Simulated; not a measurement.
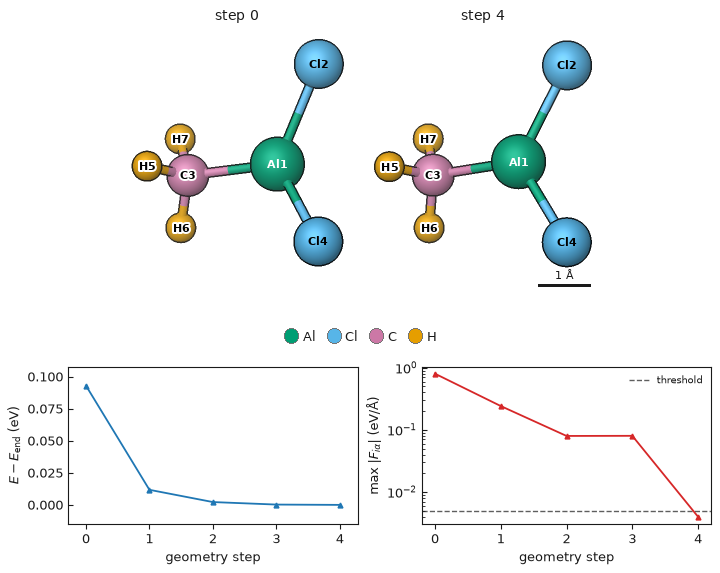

First and last geometry of a relaxation of CH3AlCl2, with the history of the run. Style: ball-and-stick. Shown at a tilt.



Method: RKS PBE0-D4/def2-TZVP.

Input
```yaml
crystal:
  periodic: [false, false, false]
  atoms:
    - {symbol: Al, position_ang: [0.166661, 0.609650, 0.448533]}
    - {symbol: Cl, position_ang: [2.185013, 0.402137, 1.066061]}
    - {symbol: C, position_ang: [-0.324434, 0.287997, -1.392877]}
    - {symbol: Cl, position_ang: [-1.024848, 1.833658, 1.678704]}
    - {symbol: H, position_ang: [-0.080526, 1.161952, -2.004598]}
    - {symbol: H, position_ang: [-1.397501, 0.107237, -1.494450]}
    - {symbol: H, position_ang: [0.213897, -0.567325, -1.807767]}
basis:
  gaussian: {orbitals: def2-TZVP}
hamiltonian: {xc: pbe0, dispersion: d4}
relax: {f_tol: 0.005, max_steps: 200}
```

Launched with:
```bash
dft run in.yaml --threads 8 --pin off --events-out ev --progress --plain --max-ram 19148MiB
```

Did the run converge, and what did it change?

It converged. Al1 moves most after the best rigid fit: 0.18 Å. Largest moves by element: Al 0.18 Å, H 0.09 Å, Cl 0.09 Å, C 0.02 Å. Near-neighbour distances that change, for instance: Al1–Cl2 2.121 → 2.090 Å, Al1–Cl4 2.105 → 2.090 Å, Al1–C3 1.933 → 1.929 Å. The energy falls by 0.093 eV in 4 geometry steps. Largest force component: 0.8 eV/Å at the start, 0.004 eV/Å at the end.

Cost: the PBE0-D4/def2-TZVP relaxation behind this (7 atoms in its input) took 7 s of wall time on 8 threads of Arm Neoverse V1. The host was shared with other jobs. The program was a development build.
